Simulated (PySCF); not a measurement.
**C₅H₈Si: core binding energies at several levels of theory**

Aim: compute the core binding energies of C₅H₈Si (`C=C[Si@H]1C=CC1`) at several levels, and see how far they spread and what each costs.

Programs: PySCF 2.14.0, with density-fitted response routines of our own. Each step states its level of theory. These are calculated values for one molecule in the gas phase, unless marked as measured. Atoms count from 0, in the outputs and in this text.

## (1) The molecule as given

14 atoms, charge 0, multiplicity 1; geometry from: PBE0-D3(BJ)/def2-SVP.

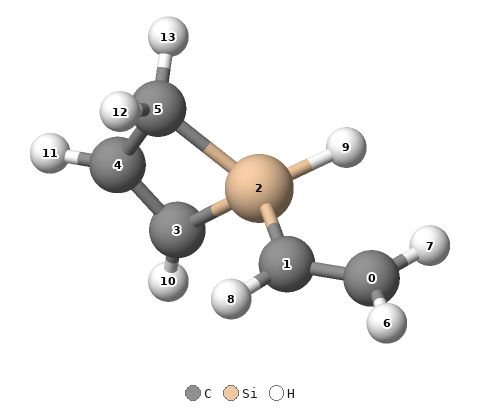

As it starts; carbon grey, silicon light orange, hydrogen white, atoms numbered.

## (2) Core holes by ΔSCF: SCAN, X2C

The job: settings as JSON, then the geometry in Å.

```
{"job": {"kind": "xps"}, "charge": 0, "multiplicity": 1}
C     -2.865593     0.200017     0.180761
C     -1.582496     0.581998     0.170021
Si    -0.165566    -0.604134    -0.091257
C      1.189345    -0.118948    -1.281219
C      2.081015    -0.061227    -0.267995
C      1.374071    -0.412692     1.027260
H     -3.688503     0.907854     0.330587
H     -3.154092    -0.848432     0.038605
H     -1.353223     1.646583     0.313220
H     -0.749912    -1.978817    -0.211366
H      1.384392     0.082046    -2.337079
H      3.149160     0.195495    -0.342882
H      1.359808     0.401774     1.770581
H      1.760037    -1.318547     1.523694
```

Level: delta-SCF UKS SCAN, pcX-2 on the ionised atom, pcseg-1 elsewhere, spin-free X2C.

On the command line:

```bash
OMP_NUM_THREADS=1 python probes_run.py task.json out
```

This one command runs all jobs of the session in turn.

Standard output:

```text
ground state, core basis on atom 0 (C), 159 functions
  cycle   1  E = -485.16713598  |g| = 5.63e-01
  cycle   2  E = -485.09262318  |g| = 7.39e-01
  cycle   3  E = -485.25301513  |g| = 1.05e-01
  cycle   4  E = -485.25531374  |g| = 6.05e-02
  cycle   5  E = -485.25626688  |g| = 1.37e-02
  cycle   6  E = -485.25631296  |g| = 5.30e-03
  cycle   7  E = -485.25632090  |g| = 1.72e-03
  cycle   8  E = -485.25632067  |g| = 9.70e-04
  cycle   9  E = -485.25632061  |g| = 2.67e-04
  E(ground) = -485.29877712 Eh
hole in C 1s of atom 0
  cycle   1  E = -473.99854703  |g| = 1.50e+00
  cycle   2  E = -472.01759151  |g| = 2.15e+00
  cycle   3  E = -474.16150500  |g| = 8.03e-01
  cycle   4  E = -474.50885965  |g| = 3.88e-01
  cycle   5  E = -474.56819735  |g| = 1.86e-01
  cycle   6  E = -474.58251266  |g| = 6.62e-02
  cycle   7  E = -474.58483769  |g| = 2.52e-02
  cycle   8  E = -474.58516675  |g| = 1.19e-02
  cycle   9  E = -474.58525939  |g| = 4.01e-03
  cycle  10  E = -474.58527852  |g| = 1.93e-03
  cycle  11  E = -474.58528450  |g| = 1.28e-03
  cycle  12  E = -474.58528769  |g| = 7.77e-04
  cycle  13  E = -474.58528795  |g| = 2.90e-04
  E(ion) = -474.62664214 Eh   <S^2> = 0.7954   hole on atom = 1.000   binding energy = 290.404 eV
ground state, core basis on atom 1 (C), 159 functions
  cycle   1  E = -485.25692615  |g| = 6.24e-02
  cycle   2  E = -485.25605280  |g| = 6.40e-02
  cycle   3  E = -485.25673202  |g| = 3.93e-02
  cycle   4  E = -485.25716335  |g| = 4.44e-03
  cycle   5  E = -485.25716672  |g| = 1.51e-03
  cycle   6  E = -485.25716928  |g| = 3.63e-04
  E(ground) = -485.29968678 Eh
hole in C 1s of atom 1
  cycle   1  E = -474.01370230  |g| = 1.51e+00
  cycle   2  E = -471.62374143  |g| = 2.26e+00
  cycle   3  E = -474.14335607  |g| = 8.26e-01
  cycle   4  E = -474.53605461  |g| = 3.61e-01
  cycle   5  E = -474.58188402  |g| = 1.89e-01
  cycle   6  E = -474.59826765  |g| = 5.22e-02
  cycle   7  E = -474.59991990  |g| = 1.33e-02
  cycle   8  E = -474.60005714  |g| = 7.57e-03
  cycle   9  E = -474.60010106  |g| = 5.92e-03
  cycle  10  E = -474.60013809  |g| = 2.98e-03
  cycle  11  E = -474.60016072  |g| = 2.25e-03
  cycle  12  E = -474.60017354  |g| = 1.28e-03
  cycle  13  E = -474.60017851  |g| = 6.17e-04
  cycle  14  E = -474.60017971  |g| = 2.49e-04
  E(ion) = -474.64142105 Eh   <S^2> = 0.8110   hole on atom = 1.000   binding energy = 290.026 eV
ground state, core basis on atom 2 (Si), 170 functions
  cycle   1  E = -485.35355345  |g| = 2.88e-01
  cycle   2  E = -485.35320708  |g| = 5.58e-02
  cycle   3  E = -485.35146052  |g| = 9.19e-02
  cycle   4  E = -485.35375574  |g| = 1.79e-02
  cycle   5  E = -485.35382856  |g| = 2.71e-03
  cycle   6  E = -485.35383231  |g| = 9.60e-04
  cycle   7  E = -485.35383142  |g| = 1.49e-04
  E(ground) = -485.35420962 Eh
hole in Si 1s of atom 2
  cycle   1  E = -416.43692691  |g| = 4.35e+00
  cycle   2  E = -416.27212818  |g| = 2.27e+00
  cycle   3  E = -416.77356596  |g| = 1.07e+00
  cycle   4  E = -417.34155349  |g| = 5.25e-01
  cycle   5  E = -417.47048487  |g| = 2.45e-01
  cycle   6  E = -417.50382048  |g| = 4.30e-02
  cycle   7  E = -417.50419254  |g| = 3.35e-02
  cycle   8  E = -417.50476017  |g| = 1.20e-02
  cycle   9  E = -417.50483330  |g| = 4.48e-03
  cycle  10  E = -417.50484549  |g| = 8.76e-04
  cycle  11  E = -417.50484560  |g| = 4.49e-04
  E(ion) = -417.51256828 Eh   <S^2> = 0.7525   hole on atom = 1.000   binding energy = 1846.065 eV
hole in Si 2p of atom 2
  cycle   1  E = -481.09755443  |g| = 1.24e+00
  cycle   2  E = -480.74500324  |g| = 1.28e+00
  cycle   3  E = -481.29923632  |g| = 4.62e-01
  cycle   4  E = -481.40630921  |g| = 2.12e-01
  cycle   5  E = -481.42778221  |g| = 7.71e-02
  cycle   6  E = -481.43103081  |g| = 2.11e-02
  cycle   7  E = -481.43125745  |g| = 8.57e-03
  cycle   8  E = -481.43128234  |g| = 5.64e-03
  cycle   9  E = -481.43130051  |g| = 8.96e-04
  cycle  10  E = -481.43130135  |g| = 4.74e-04
  E(ion) = -481.44262121 Eh   <S^2> = 0.7521   hole on atom = 1.002   binding energy = 106.440 eV
  2p3/2 = 106.239 eV   2p1/2 = 106.862 eV
ground state, core basis on atom 3 (C), 159 functions
  cycle   1  E = -485.25769514  |g| = 6.20e-02
  cycle   2  E = -485.25747917  |g| = 3.97e-02
  cycle   3  E = -485.25748749  |g| = 3.93e-02
  cycle   4  E = -485.25787669  |g| = 9.48e-03
  cycle   5  E = -485.25790784  |g| = 9.80e-04
  cycle   6  E = -485.25790561  |g| = 4.94e-04
  E(ground) = -485.30034078 Eh
hole in C 1s of atom 3
  cycle   1  E = -474.02585261  |g| = 1.51e+00
  cycle   2  E = -471.64750681  |g| = 2.23e+00
  cycle   3  E = -473.95942119  |g| = 1.00e+00
  cycle   4  E = -474.56342363  |g| = 3.36e-01
  cycle   5  E = -474.58701349  |g| = 2.45e-01
  cycle   6  E = -474.61751677  |g| = 4.47e-02
  cycle   7  E = -474.61846755  |g| = 2.04e-02
  cycle   8  E = -474.61864571  |g| = 1.22e-02
  cycle   9  E = -474.61874315  |g| = 3.57e-03
  cycle  10  E = -474.61875754  |g| = 2.34e-03
  cycle  11  E = -474.61876598  |g| = 1.40e-03
  cycle  12  E = -474.61876802  |g| = 5.25e-04
  cycle  13  E = -474.61876964  |g| = 2.46e-04
  E(ion) = -474.66019613 Eh   <S^2> = 0.7938   hole on atom = 1.000   binding energy = 289.533 eV
ground state, core basis on atom 4 (C), 159 functions
  cycle   1  E = -485.25753683  |g| = 6.04e-02
  cycle   2  E = -485.25694328  |g| = 5.30e-02
  cycle   3  E = -485.25717540  |g| = 4.37e-02
  cycle   4  E = -485.25768782  |g| = 5.85e-03
  cycle   5  E = -485.25769931  |g| = 8.00e-04
  cycle   6  E = -485.25770013  |g| = 4.35e-04
  E(ground) = -485.30032348 Eh
hole in C 1s of atom 4
  cycle   1  E = -473.99372207  |g| = 1.51e+00
  cycle   2  E = -471.60310662  |g| = 2.32e+00
  cycle   3  E = -474.02501388  |g| = 9.14e-01
  cycle   4  E = -474.50482626  |g| = 4.03e-01
  cycle   5  E = -474.55066224  |g| = 2.53e-01
  cycle   6  E = -474.58015912  |g| = 7.78e-02
  cycle   7  E = -474.58334312  |g| = 2.46e-02
  cycle   8  E = -474.58363402  |g| = 1.42e-02
  cycle   9  E = -474.58378444  |g| = 5.92e-03
  cycle  10  E = -474.58383006  |g| = 3.52e-03
  cycle  11  E = -474.58385445  |g| = 2.28e-03
  cycle  12  E = -474.58387069  |g| = 1.23e-03
  cycle  13  E = -474.58387410  |g| = 6.05e-04
  cycle  14  E = -474.58387575  |g| = 2.31e-04
  E(ion) = -474.62532043 Eh   <S^2> = 0.8164   hole on atom = 1.000   binding energy = 290.482 eV
ground state, core basis on atom 5 (C), 159 functions
  cycle   1  E = -485.25674917  |g| = 5.90e-02
  cycle   2  E = -485.25652178  |g| = 3.60e-02
  cycle   3  E = -485.25647640  |g| = 3.73e-02
  cycle   4  E = -485.25683885  |g| = 9.20e-03
  cycle   5  E = -485.25686100  |g| = 6.20e-04
  cycle   6  E = -485.25686118  |g| = 2.66e-04
  E(ground) = -485.29902291 Eh
hole in C 1s of atom 5
  cycle   1  E = -474.02169094  |g| = 1.51e+00
  cycle   2  E = -473.15697595  |g| = 1.92e+00
  cycle   3  E = -474.51008491  |g| = 4.33e-01
  cycle   4  E = -474.53133727  |g| = 3.55e-01
  cycle   5  E = -474.60157656  |g| = 7.62e-02
  cycle   6  E = -474.60406474  |g| = 2.77e-02
  cycle   7  E = -474.60444404  |g| = 1.11e-02
  cycle   8  E = -474.60448766  |g| = 8.64e-03
  cycle   9  E = -474.60453639  |g| = 1.99e-03
  cycle  10  E = -474.60454270  |g| = 1.51e-03
  cycle  11  E = -474.60454973  |g| = 1.17e-03
  cycle  12  E = -474.60455694  |g| = 9.48e-04
  cycle  13  E = -474.60456390  |g| = 6.66e-04
  cycle  14  E = -474.60457049  |g| = 3.40e-04
  E(ion) = -474.64497604 Eh   <S^2> = 0.7733   hole on atom = 1.000   binding energy = 289.911 eV
```

Run time: 62 s. Hardware: 1 thread of Arm Neoverse V1, shared host; peak memory 0.6 GiB.

Binding energies by hole, beside the orbital energy of the ground state; the difference holds orbital relaxation and, for a density functional, its self-interaction error:

```
       hole  stands for                                     environment  ΔSCF (eV; 2p as the shell's mean)  −ε (eV)   ⟨S²⟩
  C1s on C0          C0                            terminal =CH2 carbon                             290.40    274.0  0.795
  C1s on C1          C1                                       alkene CH                             290.03    273.6  0.811
Si1s on Si2         Si2  silicon bonded to 3 C, H, in a 4-membered ring                            1846.07   1793.1  0.752
Si2p on Si2         Si2  silicon bonded to 3 C, H, in a 4-membered ring                             106.45     95.9  0.752
  C1s on C3          C3                                       alkene CH                             289.53    273.3  0.794
  C1s on C4          C4                                       alkene CH                             290.48    274.1  0.816
  C1s on C5          C5                    allylic sp3 CH2 bonded to Si                             289.91    273.4  0.773
```

With the spin-orbit splitting: Si2 2p3/2 106.24, 2p1/2 106.86 eV. The table gives each 2p level as the mean over the whole 2p shell (two parts 2p3/2, one part 2p1/2), which differs a little from the single hole in the log.

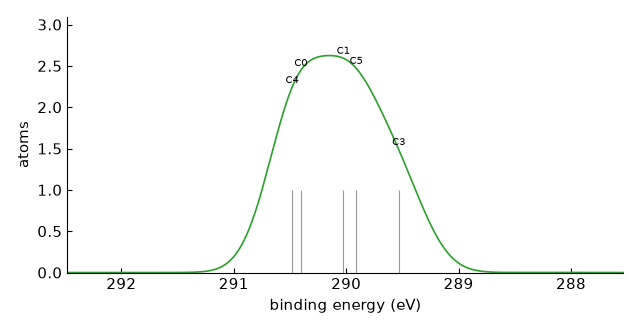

The C1s photoelectron lines, weighted by the number of atoms. Lines are broadened to a width of 0.60 eV (Gaussian).

## (3) Core holes by ΔSCF: B3LYP, X2C

Settings changed since step 2:

```diff
@@ -1,2 +1,2 @@
-{"job": {"kind": "xps"}, "charge": 0, "multiplicity": 1}
+{"job": {"kind": "xps", "xc": "B3LYP"}, "charge": 0, "multiplicity": 1}
 C     -2.865593     0.200017     0.180761
```

Method: delta-SCF UKS B3LYP, pcX-2 on the ionised atom, pcseg-1 elsewhere, spin-free X2C.

Standard output:

```text
ground state, core basis on atom 0 (C), 159 functions
  cycle   1  E = -485.33928105  |g| = 4.59e-01
  cycle   2  E = -485.31232048  |g| = 5.52e-01
  cycle   3  E = -485.39648746  |g| = 6.15e-02
  cycle   4  E = -485.39703407  |g| = 4.41e-02
  cycle   5  E = -485.39753757  |g| = 7.50e-03
  cycle   6  E = -485.39755268  |g| = 2.27e-03
  cycle   7  E = -485.39755326  |g| = 3.76e-04
  E(ground) = -485.39774173 Eh
hole in C 1s of atom 0
  cycle   1  E = -474.14368450  |g| = 1.51e+00
  cycle   2  E = -472.31593838  |g| = 2.11e+00
  cycle   3  E = -474.38505904  |g| = 7.23e-01
  cycle   4  E = -474.66868627  |g| = 3.21e-01
  cycle   5  E = -474.71126235  |g| = 1.34e-01
  cycle   6  E = -474.71885115  |g| = 3.98e-02
  cycle   7  E = -474.71969273  |g| = 1.44e-02
  cycle   8  E = -474.71980453  |g| = 6.53e-03
  cycle   9  E = -474.71983480  |g| = 2.16e-03
  cycle  10  E = -474.71984232  |g| = 9.79e-04
  cycle  11  E = -474.71984462  |g| = 6.07e-04
  cycle  12  E = -474.71984506  |g| = 2.43e-04
  E(ion) = -474.71999979 Eh   <S^2> = 0.7727   hole on atom = 1.000   binding energy = 290.556 eV
ground state, core basis on atom 1 (C), 159 functions
  cycle   1  E = -485.39791648  |g| = 4.28e-02
  cycle   2  E = -485.39777828  |g| = 2.81e-02
  cycle   3  E = -485.39781640  |g| = 2.53e-02
  cycle   4  E = -485.39798281  |g| = 2.65e-03
  cycle   5  E = -485.39798330  |g| = 3.58e-04
  E(ground) = -485.39814496 Eh
hole in C 1s of atom 1
  cycle   1  E = -474.15958339  |g| = 1.52e+00
  cycle   2  E = -471.95797654  |g| = 2.21e+00
  cycle   3  E = -474.37565192  |g| = 7.46e-01
  cycle   4  E = -474.69059614  |g| = 3.10e-01
  cycle   5  E = -474.72816910  |g| = 1.28e-01
  cycle   6  E = -474.73575010  |g| = 3.41e-02
  cycle   7  E = -474.73639199  |g| = 7.98e-03
  cycle   8  E = -474.73645170  |g| = 3.60e-03
  cycle   9  E = -474.73646696  |g| = 2.97e-03
  cycle  10  E = -474.73648154  |g| = 1.17e-03
  cycle  11  E = -474.73648652  |g| = 6.56e-04
  cycle  12  E = -474.73648714  |g| = 2.03e-04
  E(ion) = -474.73664652 Eh   <S^2> = 0.7754   hole on atom = 1.000   binding energy = 290.114 eV
ground state, core basis on atom 2 (Si), 170 functions
  cycle   1  E = -485.46652023  |g| = 1.65e-01
  cycle   2  E = -485.46659715  |g| = 3.96e-02
  cycle   3  E = -485.46664256  |g| = 2.63e-02
  cycle   4  E = -485.46676131  |g| = 9.24e-03
  cycle   5  E = -485.46678369  |g| = 1.82e-03
  cycle   6  E = -485.46678505  |g| = 3.03e-04
  E(ground) = -485.46691634 Eh
hole in Si 1s of atom 2
  cycle   1  E = -416.58688347  |g| = 4.39e+00
  cycle   2  E = -416.69055024  |g| = 2.13e+00
  cycle   3  E = -417.25633174  |g| = 8.41e-01
  cycle   4  E = -417.58189213  |g| = 3.99e-01
  cycle   5  E = -417.65925524  |g| = 1.65e-01
  cycle   6  E = -417.67311118  |g| = 2.16e-02
  cycle   7  E = -417.67327941  |g| = 1.24e-02
  cycle   8  E = -417.67335737  |g| = 3.68e-03
  cycle   9  E = -417.67336436  |g| = 6.64e-04
  cycle  10  E = -417.67336484  |g| = 1.72e-04
  E(ion) = -417.67347027 Eh   <S^2> = 0.7519   hole on atom = 1.000   binding energy = 1844.754 eV
hole in Si 2p of atom 2
  cycle   1  E = -481.21712627  |g| = 1.24e+00
  cycle   2  E = -481.05380612  |g| = 1.15e+00
  cycle   3  E = -481.49105863  |g| = 3.29e-01
  cycle   4  E = -481.54351334  |g| = 1.46e-01
  cycle   5  E = -481.55350655  |g| = 5.13e-02
  cycle   6  E = -481.55484372  |g| = 1.11e-02
  cycle   7  E = -481.55491221  |g| = 2.31e-03
  cycle   8  E = -481.55491438  |g| = 1.35e-03
  cycle   9  E = -481.55491603  |g| = 2.47e-04
  E(ion) = -481.55505089 Eh   <S^2> = 0.7521   hole on atom = 1.002   binding energy = 106.447 eV
  2p3/2 = 106.252 eV   2p1/2 = 106.871 eV
ground state, core basis on atom 3 (C), 159 functions
  cycle   1  E = -485.39834841  |g| = 4.54e-02
  cycle   2  E = -485.39825855  |g| = 2.79e-02
  cycle   3  E = -485.39833355  |g| = 2.29e-02
  cycle   4  E = -485.39846474  |g| = 5.84e-03
  cycle   5  E = -485.39847540  |g| = 7.27e-04
  cycle   6  E = -485.39847461  |g| = 1.10e-04
  E(ground) = -485.39851448 Eh
hole in C 1s of atom 3
  cycle   1  E = -474.17075011  |g| = 1.52e+00
  cycle   2  E = -473.31984915  |g| = 1.93e+00
  cycle   3  E = -474.68868155  |g| = 3.69e-01
  cycle   4  E = -474.73424331  |g| = 1.96e-01
  cycle   5  E = -474.75349031  |g| = 4.70e-02
  cycle   6  E = -474.75458679  |g| = 1.70e-02
  cycle   7  E = -474.75474716  |g| = 5.18e-03
  cycle   8  E = -474.75477887  |g| = 3.21e-03
  cycle   9  E = -474.75479346  |g| = 1.53e-03
  cycle  10  E = -474.75480068  |g| = 6.99e-04
  cycle  11  E = -474.75480190  |g| = 1.74e-04
  E(ion) = -474.75484888 Eh   <S^2> = 0.7725   hole on atom = 1.000   binding energy = 289.629 eV
ground state, core basis on atom 4 (C), 159 functions
  cycle   1  E = -485.39828931  |g| = 4.52e-02
  cycle   2  E = -485.39803145  |g| = 3.78e-02
  cycle   3  E = -485.39822175  |g| = 2.55e-02
  cycle   4  E = -485.39839167  |g| = 2.63e-03
  cycle   5  E = -485.39839279  |g| = 4.92e-04
  E(ground) = -485.39853053 Eh
hole in C 1s of atom 4
  cycle   1  E = -474.13954178  |g| = 1.52e+00
  cycle   2  E = -471.92312954  |g| = 2.28e+00
  cycle   3  E = -474.35999071  |g| = 7.45e-01
  cycle   4  E = -474.66428651  |g| = 3.40e-01
  cycle   5  E = -474.70600032  |g| = 1.66e-01
  cycle   6  E = -474.71830011  |g| = 4.19e-02
  cycle   7  E = -474.71922432  |g| = 1.30e-02
  cycle   8  E = -474.71931934  |g| = 6.52e-03
  cycle   9  E = -474.71935548  |g| = 2.73e-03
  cycle  10  E = -474.71936850  |g| = 1.60e-03
  cycle  11  E = -474.71937578  |g| = 8.35e-04
  cycle  12  E = -474.71937760  |g| = 2.80e-04
  E(ion) = -474.71943925 Eh   <S^2> = 0.7785   hole on atom = 1.000   binding energy = 290.593 eV
ground state, core basis on atom 5 (C), 159 functions
  cycle   1  E = -485.39731824  |g| = 4.22e-02
  cycle   2  E = -485.39729450  |g| = 1.64e-02
  cycle   3  E = -485.39730016  |g| = 1.55e-02
  cycle   4  E = -485.39735828  |g| = 2.17e-03
  cycle   5  E = -485.39735806  |g| = 3.09e-04
  E(ground) = -485.39732642 Eh
hole in C 1s of atom 5
  cycle   1  E = -474.16756304  |g| = 1.52e+00
  cycle   2  E = -473.50656436  |g| = 1.83e+00
  cycle   3  E = -474.69140791  |g| = 3.26e-01
  cycle   4  E = -474.71258520  |g| = 2.32e-01
  cycle   5  E = -474.74065646  |g| = 4.33e-02
  cycle   6  E = -474.74148316  |g| = 1.37e-02
  cycle   7  E = -474.74158535  |g| = 3.55e-03
  cycle   8  E = -474.74159089  |g| = 2.45e-03
  cycle   9  E = -474.74159437  |g| = 5.78e-04
  cycle  10  E = -474.74159530  |g| = 2.64e-04
  E(ion) = -474.74165191 Eh   <S^2> = 0.7605   hole on atom = 1.000   binding energy = 289.956 eV
```

It took 70 s on 1 thread of Arm Neoverse V1, shared host; peak memory 0.72 GiB.

The holes in one table. −ε is the ground-state orbital energy:

```
       hole  stands for                                     environment  ΔSCF (eV; 2p as the shell's mean)  −ε (eV)   ⟨S²⟩
  C1s on C0          C0                            terminal =CH2 carbon                             290.56    277.3  0.773
  C1s on C1          C1                                       alkene CH                             290.11    276.9  0.775
Si1s on Si2         Si2  silicon bonded to 3 C, H, in a 4-membered ring                            1844.75   1802.7  0.752
Si2p on Si2         Si2  silicon bonded to 3 C, H, in a 4-membered ring                             106.46     98.5  0.752
  C1s on C3          C3                                       alkene CH                             289.63    276.6  0.772
  C1s on C4          C4                                       alkene CH                             290.59    277.5  0.778
  C1s on C5          C5                    allylic sp3 CH2 bonded to Si                             289.96    276.7  0.760
```

With the spin-orbit splitting: Si2 2p3/2 106.25, 2p1/2 106.87 eV. The table gives each 2p level as the mean over the whole 2p shell (two parts 2p3/2, one part 2p1/2), which differs a little from the single hole in the log.

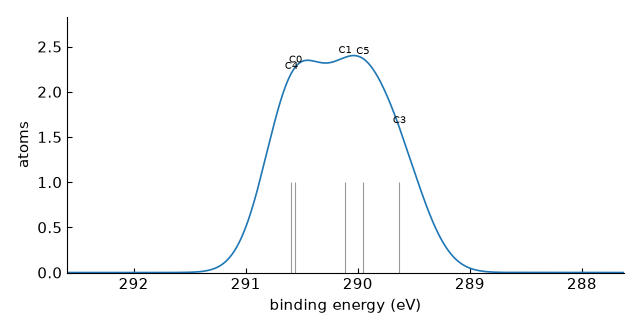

The C1s photoelectron lines, weighted by the number of atoms. Lines are broadened to a width of 0.60 eV (Gaussian).

(Part 1 of 4 ends here.)
